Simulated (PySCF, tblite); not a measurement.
# C6H13FGeO: geometry, infrared bands and NMR shifts

Aim: predict the infrared bands and NMR shifts of C6H13FGeO (`CC[O][Ge@H]1[CH2][C@@](C)(F)[CH2]1`).

Programs: tblite 0.8.0 and PySCF 2.14.0, with density-fitted response routines of our own. Each step states its level of theory. These are calculated values for one molecule in the gas phase, unless marked as measured. Atoms are numbered from 0 throughout.

## (1) The molecule as given

22 atoms, charge 0, multiplicity 1; geometry from: force field or distance geometry start.

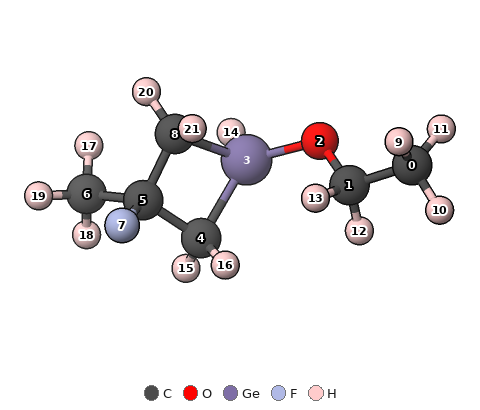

The starting geometry (carbon dark grey, oxygen red, germanium purple, fluorine light blue, hydrogen pink), atoms numbered.

## (2) Optimising the geometry with GFN2-xTB

What the job is given:

```
{"job": {"kind": "relax", "xc": "GFN2-xTB", "basis": "xTB"}, "charge": 0, "multiplicity": 1}
C     -3.706800    -0.260200     0.770400
C     -2.287100    -0.489500     0.419100
O     -1.352200    -0.114600     1.346600
Ge     0.327000    -0.337800     1.023400
C      0.887900    -0.891300    -0.730800
C      1.656000     0.396400    -0.964900
C      3.135500     0.315800    -0.689500
F      1.442200     0.875100    -2.234400
C      1.020300     1.246400     0.109000
H     -3.961000     0.770400     0.376500
H     -4.336800    -0.952500     0.160100
H     -3.967800    -0.234200     1.829000
H     -2.187500    -1.570600     0.206800
H     -2.084300     0.038400    -0.532100
H      1.288500    -0.650500     2.178400
H      1.584800    -1.751400    -0.718300
H      0.059900    -0.979800    -1.446200
H      3.360800     0.696500     0.349300
H      3.496400    -0.730600    -0.796300
H      3.734800     0.924300    -1.395500
H      1.688600     1.882300     0.699500
H      0.190400     1.836900    -0.361700
```

Command:

```
$ OMP_NUM_THREADS=1 python probes_run.py task.json out
```

One launch serves the whole session: the jobs run in the order shown.

The program printed:

```text
step      E/eV     max force
  0    -820.52442    2.818
  1    -820.88629    1.007
  2    -820.99625    0.841
  3    -821.10476    0.659
  4    -821.19059    0.615
  5    -821.24446    0.536
  6    -821.27677    0.362
  7    -821.30041    0.364
  8    -821.32087    0.380
  9    -821.34246    0.412
 10    -821.36346    0.317
 11    -821.38130    0.262
 12    -821.39675    0.256
 13    -821.41173    0.316
 14    -821.42595    0.246
 15    -821.43745    0.191
 16    -821.44518    0.161
 17    -821.45089    0.167
 18    -821.45672    0.155
 19    -821.46261    0.166
 20    -821.46804    0.142
 21    -821.47350    0.172
 22    -821.47996    0.219
 23    -821.48744    0.211
 24    -821.49470    0.183
 25    -821.50091    0.187
 26    -821.50694    0.175
 27    -821.51446    0.224
 28    -821.52368    0.205
 29    -821.53266    0.227
 30    -821.53985    0.165
 31    -821.54510    0.147
 32    -821.54931    0.138
 33    -821.55404    0.169
 34    -821.55992    0.198
 35    -821.56702    0.187
 36    -821.57271    0.262
 37    -821.58050    0.375
 38    -821.58853    0.221
 39    -821.60188    0.163
 40    -821.60677    0.175
 41    -821.61395    0.197
 42    -821.61702    0.138
 43    -821.61961    0.105
 44    -821.62221    0.092
 45    -821.62381    0.099
 46    -821.62532    0.092
 47    -821.62671    0.082
 48    -821.62816    0.088
 49    -821.62939    0.071
 50    -821.63036    0.087
 51    -821.63119    0.079
 52    -821.63204    0.068
 53    -821.63293    0.071
 54    -821.63383    0.060
 55    -821.63470    0.063
 56    -821.63549    0.067
 57    -821.63617    0.062
 58    -821.63671    0.043
 59    -821.63717    0.054
 60    -821.63760    0.050
 61    -821.63804    0.050
 62    -821.63849    0.048
 63    -821.63886    0.056
 64    -821.63934    0.059
 65    -821.63990    0.064
 66    -821.64054    0.068
 67    -821.64122    0.066
 68    -821.64193    0.072
 69    -821.64268    0.058
 70    -821.64347    0.066
 71    -821.64427    0.063
 72    -821.64513    0.070
 73    -821.64615    0.074
 74    -821.64734    0.076
 75    -821.64858    0.076
 76    -821.64977    0.061
 77    -821.65090    0.059
 78    -821.65209    0.063
 79    -821.65330    0.073
 80    -821.65434    0.083
 81    -821.65503    0.075
 82    -821.65544    0.058
 83    -821.65585    0.045
 84    -821.65642    0.045
 85    -821.65687    0.048
 86    -821.65743    0.046
 87    -821.65774    0.036
 88    -821.65793    0.034
 89    -821.65813    0.035
 90    -821.65836    0.050
 91    -821.65856    0.040
 92    -821.65869    0.022
 93    -821.65876    0.018
 94    -821.65881    0.019
 95    -821.65887    0.020
 96    -821.65891    0.011
 97    -821.65895    0.013
 98    -821.65899    0.016
 99    -821.65905    0.023
100    -821.65912    0.024
101    -821.65920    0.021
102    -821.65929    0.017
103    -821.65936    0.021
104    -821.65942    0.022
105    -821.65948    0.016
106    -821.65953    0.016
107    -821.65957    0.018
108    -821.65963    0.020
109    -821.65969    0.018
110    -821.65975    0.017
111    -821.65980    0.015
112    -821.65984    0.014
113    -821.65989    0.016
114    -821.65993    0.019
115    -821.65998    0.015
116    -821.66003    0.014
117    -821.66006    0.014
118    -821.66009    0.011
119    -821.66012    0.012
120    -821.66015    0.010
121    -821.66018    0.013
122    -821.66020    0.011
123    -821.66022    0.012
124    -821.66024    0.011
125    -821.66026    0.011
126    -821.66027    0.011
127    -821.66028    0.009
```

Relaxation path: (not every step is listed)

```csv
step,energy from step 0 (eV),largest force (eV/Å)
0,0.0000,2.8176
1,-0.3619,1.0072
2,-0.4718,0.8410
3,-0.5803,0.6591
4,-0.6662,0.6145
5,-0.7200,0.5363
6,-0.7524,0.3621
7,-0.7760,0.3642
8,-0.7965,0.3797
19,-0.9382,0.1658
30,-1.0154,0.1646
41,-1.0895,0.1971
52,-1.1076,0.0680
63,-1.1144,0.0557
74,-1.1229,0.0760
85,-1.1325,0.0483
96,-1.1345,0.0110
107,-1.1352,0.0179
118,-1.1357,0.0108
122,-1.1358,0.0114
123,-1.1358,0.0116
124,-1.1358,0.0107
125,-1.1358,0.0106
126,-1.1359,0.0109
127,-1.1359,0.0087
```

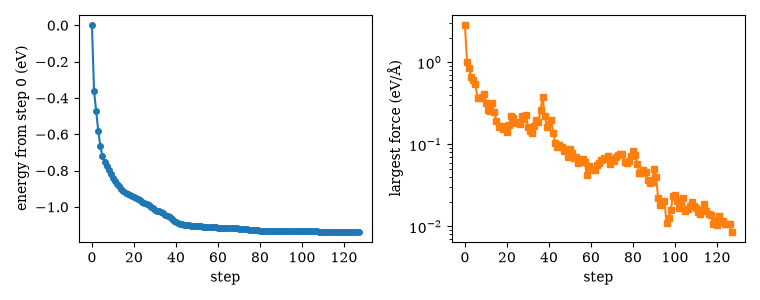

Energy and largest force along the relaxation.

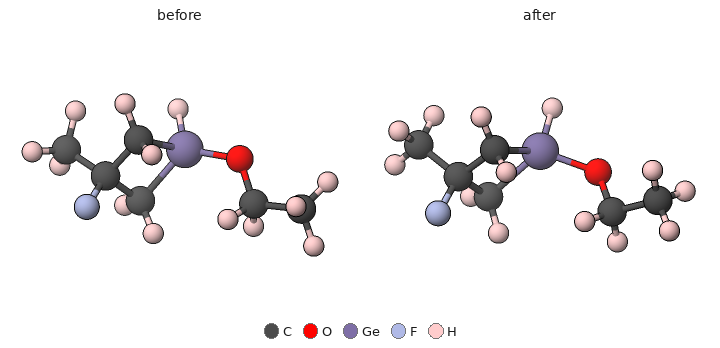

The geometry before (left) and after (right).

Distances of close pairs at the start and the end, largest changes first:

| bond | before (Å) | after (Å) | change (Å) |
| --- | --- | --- | --- |
| Ge3–C4 | 1.923 | 2.006 | +0.083 |
| Ge3–C8 | 1.956 | 2.006 | +0.050 |
| C1–O2 | 1.369 | 1.417 | +0.048 |
| C0–H9 | 1.132 | 1.087 | -0.045 |
| C6–H17 | 1.129 | 1.087 | -0.042 |
| C0–C1 | 1.480 | 1.521 | +0.041 |
| O2–Ge3 | 1.725 | 1.757 | +0.032 |
| C8–H21 | 1.122 | 1.091 | -0.031 |

The final coordinates are the input of the step that follows.

## (3) Infrared spectrum with GFN2-xTB

What the job is given:

```
{"job": {"kind": "ir", "xc": "GFN2-xTB", "basis": "xTB"}, "charge": 0, "multiplicity": 1}
C     -3.696484    -0.024803     0.934991
C     -2.448569    -0.590778     0.274750
O     -1.408759    -0.669159     1.233884
Ge     0.297820    -0.338442     0.979616
C      1.231027    -1.105147    -0.621998
C      1.748810     0.300677    -0.973169
C      3.219543     0.477840    -0.648389
F      1.579407     0.551178    -2.333486
C      0.845215     1.230743    -0.144005
H     -3.494053     0.972893     1.316171
H     -4.509128     0.023128     0.214846
H     -3.990546    -0.658441     1.767109
H     -2.649990    -1.598673    -0.105022
H     -2.159692     0.042018    -0.572498
H      0.769631    -0.555227     2.398904
H      2.015469    -1.852171    -0.543480
H      0.520303    -1.436266    -1.380170
H      3.373594     0.301341     0.413436
H      3.816983    -0.226784    -1.222695
H      3.537564     1.487967    -0.897110
H      1.365905     2.089729     0.269394
H      0.025540     1.597764    -0.762714
```

The program printed:

```text
mode    cm-1     km/mol
  1     -31.6      0.16
  2      31.4      2.49
  3      62.3      2.71
  4     100.4      0.16
  5     147.7     12.14
  6     196.7      4.47
  7     228.4      0.01
  8     246.9      9.47
  9     272.4      6.37
 10     311.3      3.26
 11     327.0     24.62
 12     390.6     12.63
 13     413.2      2.12
 14     441.9      2.10
 15     493.2     44.52
 16     548.2     73.51
 17     586.1     87.93
 18     636.0    119.03
 19     650.0     19.32
 20     653.1     21.06
 21     735.4    106.30
 22     823.0      8.89
 23     828.2      2.47
 24     914.4     53.11
 25     938.3     51.95
 26     956.0      0.23
 27     978.8     25.21
 28    1025.2      5.41
 29    1076.4     66.11
 30    1094.3      8.40
 31    1110.4     80.08
 32    1130.3      6.89
 33    1144.0     10.21
 34    1191.5     24.21
 35    1201.4     67.84
 36    1251.5     29.99
 37    1261.8      1.37
 38    1336.1     10.57
 39    1394.1     11.45
 40    1398.0      8.35
 41    1430.3     10.66
 42    1437.0      2.77
 43    1473.2      0.14
 44    1474.3      3.25
 45    1478.8      0.64
 46    1490.7      3.74
 47    1494.9      3.36
 48    1902.6    408.47
 49    2885.5     48.42
 50    2912.4     46.67
 51    2973.9      1.08
 52    2976.6     36.93
 53    3013.5     24.03
 54    3015.1     17.44
 55    3032.1     21.32
 56    3034.2     29.23
 57    3038.4     28.08
 58    3039.6     24.05
 59    3043.7     33.48
 60    3052.5     21.02
```

The strongest bands and the atoms that carry them (share of the mass-weighted mode):

```
cm⁻¹  km/mol                                atoms
 548    73.5                     O2 56 %, C1 14 %
 586    87.9           C8 30 %, C4 30 %, Ge3 11 %
 636   119.0                             H14 76 %
 735   106.3  C4 15 %, C8 14 %, C6 14 %, H15 13 %
1076    66.1            C1 46 %, C0 23 %, O2 11 %
1110    80.1  C1 32 %, H10 16 %, O2 14 %, C0 13 %
1201    67.8          C5 35 %, H16 14 %, H21 13 %
1903   408.5                             H14 98 %
```

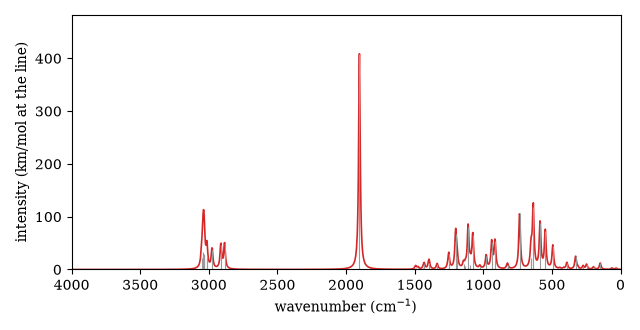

The infrared spectrum from these modes, unscaled. Lines are broadened to a width of 14 cm⁻¹ (Lorentzian).

## (4) Nuclear shieldings: PBE0/pcSseg-1

Settings changed since step 3:

```diff
@@ -1,2 +1,2 @@
-{"job": {"kind": "ir", "xc": "GFN2-xTB", "basis": "xTB"}, "charge": 0, "multiplicity": 1}
+{"job": {"kind": "nmr", "xc": "PBE0", "basis": "pcSseg-1"}, "charge": 0, "multiplicity": 1}
 C     -3.696484    -0.024803     0.934991
```

Level: GIAO PBE0/pcSseg-1 NMR shielding, non-relativistic, gas phase.

The program printed:

```text
coarse grid: 81112 points
cycle   1  E = -2487.3450804479  dE =  3.019e-01  |g| = 1.237e+00  |ddm| = 4.180e+00
cycle   2  E = -2487.0835318176  dE =  2.615e-01  |g| = 1.719e+00  |ddm| = 1.972e+00
cycle   3  E = -2487.5249120425  dE = -4.414e-01  |g| = 3.046e-01  |ddm| = 1.451e+00
cycle   4  E = -2487.5413061738  dE = -1.639e-02  |g| = 8.738e-02  |ddm| = 2.847e-01
cycle   5  E = -2487.5426878335  dE = -1.382e-03  |g| = 1.647e-02  |ddm| = 8.186e-02
cycle   6  E = -2487.5427437802  dE = -5.595e-05  |g| = 5.042e-03  |ddm| = 1.911e-02
cycle   7  E = -2487.5427491958  dE = -5.416e-06  |g| = 9.940e-04  |ddm| = 4.224e-03
final grid: 172936 points
cycle   8  E = -2487.5427442859  dE =  4.003e-08  |g| = 1.303e-03  |ddm| = 3.114e-03
cycle   9  E = -2487.5427439427  dE =  3.433e-07  |g| = 1.925e-03  |ddm| = 2.455e-03
cycle  10  E = -2487.5427446109  dE = -6.682e-07  |g| = 1.715e-04  |ddm| = 1.423e-03
cycle  11  E = -2487.5427446168  dE = -5.908e-09  |g| = 4.417e-05  |ddm| = 1.561e-04
cycle  12  E = -2487.5427446170  dE = -2.783e-10  |g| = 7.380e-06  |ddm| = 3.652e-05
converged SCF energy = -2487.5427446170

GIAO shielding tensors (ppm)
atom      isotropic    diamagn.    paramagn.     s11        s22        s33       span
  0 C      165.582     246.449     -80.867    147.152    163.446    186.146     38.994
  1 C      122.047     245.319    -123.271     90.304    108.245    167.593     77.289
  2 O      291.310     404.134    -112.824    264.541    288.782    320.608     56.067
  3 Ge    1343.928    2756.639   -1412.711   1190.859   1200.609   1640.317    449.457
  4 C      142.192     255.260    -113.068    100.169    140.254    186.151     85.982
  5 C       93.886     247.410    -153.525     64.974     67.941    148.741     83.767
  6 C      154.651     249.812     -95.161    135.376    146.613    181.965     46.590
  7 F      305.421     475.093    -169.672    257.538    306.598    352.127     94.589
  8 C      144.590     254.351    -109.761     99.904    140.650    193.217     93.313
  9 H       30.418      29.892       0.527     26.451     29.637     35.167      8.717
 10 H       30.736      27.038       3.698     26.570     27.696     37.943     11.373
 11 H       30.124      27.716       2.408     26.283     28.250     35.840      9.558
 12 H       27.625      30.975      -3.350     22.229     27.434     33.211     10.982
 13 H       27.752      33.869      -6.117     21.519     29.611     32.125     10.606
 14 H       26.271      29.797      -3.526     17.951     23.068     37.796     19.845
 15 H       29.559      33.100      -3.541     25.008     28.137     35.531     10.523
 16 H       28.745      33.235      -4.491     25.096     28.407     32.731      7.635
 17 H       30.630      30.810      -0.180     26.806     30.076     35.007      8.201
 18 H       30.141      28.882       1.259     26.276     27.847     36.301     10.025
 19 H       30.129      29.031       1.098     26.303     27.853     36.230      9.927
 20 H       29.628      33.263      -3.636     25.005     28.203     35.674     10.670
 21 H       28.632      33.244      -4.612     24.903     28.639     32.354      7.451
```

Wall time 2.4 min (1 thread of Intel Xeon at 2.50GHz, shared host); peak memory 1.1 GiB.

The references, computed at this level on geometries of the same kind, shield at (ppm): ¹H TMS 31.72, ¹³C TMS 186.9, ¹⁹F CFCl3 170.9, ¹⁷O H2O 336.1, ⁷³Ge GeMe4 1331. Their shielding less the atom's gives the shift. The references are single molecules in the gas phase, so shifts against H2O, NH3, PH3, H3PO4 or CFCl3 are not on the usual liquid scales and can be off by tens of ppm. Atoms listed in one row are averaged.

```
        atoms                                                     environment  σ (ppm)  δ (ppm)
           C5                        fully substituted sp3 carbon bonded to F     93.9     93.0
           C1                                             sp3 CH2 bonded to O    122.0     64.9
       C4, C8                                            sp3 CH2 bonded to Ge    143.4     43.5
           C6                                                   methyl carbon    154.7     32.3
           C0                                                   methyl carbon    165.6     21.3
          H14  hydrogen on a germanium bonded to 2 C, O, in a 4-membered ring    26.27     5.45
     H12, H13                              hydrogen on an sp3 CH2 bonded to O    27.69     4.03
     H16, H21                             hydrogen on an sp3 CH2 bonded to Ge    28.69     3.03
     H15, H20                             hydrogen on an sp3 CH2 bonded to Ge    29.59     2.12
H17, H18, H19                                     hydrogen on a methyl carbon    30.30     1.42
 H9, H10, H11                                     hydrogen on a methyl carbon    30.43     1.29
           O2                                          oxygen bonded to C, Ge    291.3     44.8
          Ge3             germanium bonded to 2 C, O, H, in a 4-membered ring     1344      -13
           F7                                       fluorine on an sp3 carbon    305.4   -134.5
```

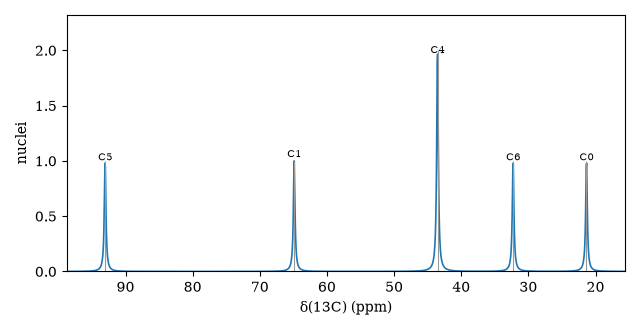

¹³C lines at the computed shifts, without couplings. Lines are broadened to a width of 0.29 ppm (Lorentzian).

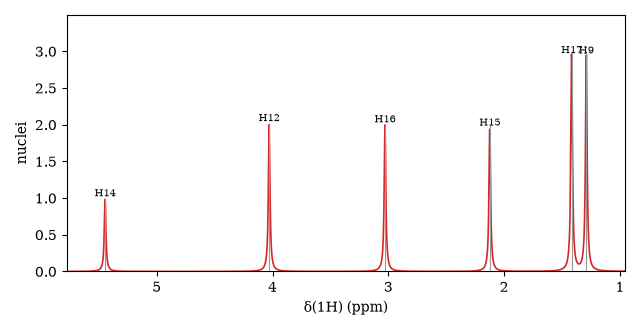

¹H lines at the computed shifts, without couplings. Lines are broadened to a width of 0.02 ppm (Lorentzian).

Charges from the same density, by scheme (e):

| atoms | Mulliken | IAO | Hirshfeld | ESP fit |
| --- | --- | --- | --- | --- |
| C0 | -0.28 | -0.42 | -0.12 | -0.49 |
| C1 | 0.03 | -0.04 | 0.00 | 0.47 |
| O2 | -0.72 | -0.60 | -0.24 | -0.53 |
| Ge3 | 0.82 | 0.95 | 0.44 | 0.63 |
| C4, C8 | -0.40 | -0.55 | -0.17 | -0.61 |
| C5 | 0.02 | 0.33 | 0.10 | 0.72 |
| C6 | -0.19 | -0.43 | -0.13 | -0.59 |
| F7 | -0.33 | -0.34 | -0.13 | -0.33 |

ESP fit charges:

C0 -0.49; C1 0.47; O2 -0.53; Ge3 0.63; C4 -0.61; C5 0.72; C6 -0.59; F7 -0.33; C8 -0.61; H9 0.13; H10 0.11; H11 0.13; H12 -0.03; H13 -0.04; H14 -0.07; H15 0.15; H16 0.16; H17 0.15; H18 0.16; H19 0.16; H20 0.15; H21 0.18

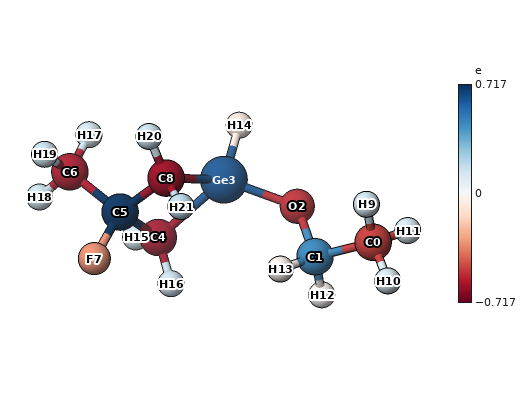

ESP fit charges, as colours on the atoms.

Mayer bond orders: C0–C1 1.07, C1–O2 0.89, O2–Ge3 0.86, Ge3–C4 0.92, C4–C5 0.95, C5–C6 1.00, C5–F7 0.86, C5–C8 0.95, C8–Ge3 0.93.

Ring of atoms Ge3, C4, C5, C8: NICS(0) -2.5, NICS(1) -1.9, NICS(1)zz 2.9 ppm (means of both faces; NICS(1) differs between them: -3.2 and -0.6).

The two faces differ (NICS(1)zz -0.3 and 6.2 ppm).

## (5) Outcome

| quantity | value |
| --- | --- |
| strongest single infrared mode (GFN2-xTB) | 1903 cm⁻¹, 408 km/mol |
| zero-point energy (GFN2-xTB) | 109.7 kcal/mol |
| ¹³C shifts against TMS (PBE0/pcSseg-1, means over atoms taken as alike) | 93.0, 64.9, 43.5, 32.3, 21.3 ppm |
| ¹H shifts against TMS (PBE0/pcSseg-1, means over atoms taken as alike) | 5.45, 4.03, 3.03, 2.12, 1.42, 1.29 ppm |
| ¹⁷O shifts against H2O (PBE0/pcSseg-1) | 44.8 ppm |
| ⁷³Ge shifts against GeMe4 (PBE0/pcSseg-1) | -13 ppm |
| ¹⁹F shifts against CFCl3 (PBE0/pcSseg-1) | -134.5 ppm |

What this shows: Relaxing lowered the energy by 1.136 eV in 127 steps; the close pair that moved most is Ge3–C4, from 1.923 to 2.006 Å. The lowest mode is imaginary (32i cm⁻¹), so the xTB geometry is not a minimum. The strongest single mode, at 1903 cm⁻¹, moves mainly H14. GFN2-xTB is a fitted tight-binding method: band positions and strengths are rough. Its intensities can rank the bands wrongly. C5 (fully substituted sp3 carbon bonded to F) lies farthest downfield among carbon, at 93.0 ppm; pulled downfield by the heteroatom. At PBE0/pcSseg-1: The widest tensor belongs to Ge3: span 449 ppm, with a paramagnetic part of -1413 ppm. Spin-orbit coupling is left out, which matters for shieldings and couplings at and beside the heavy atoms.
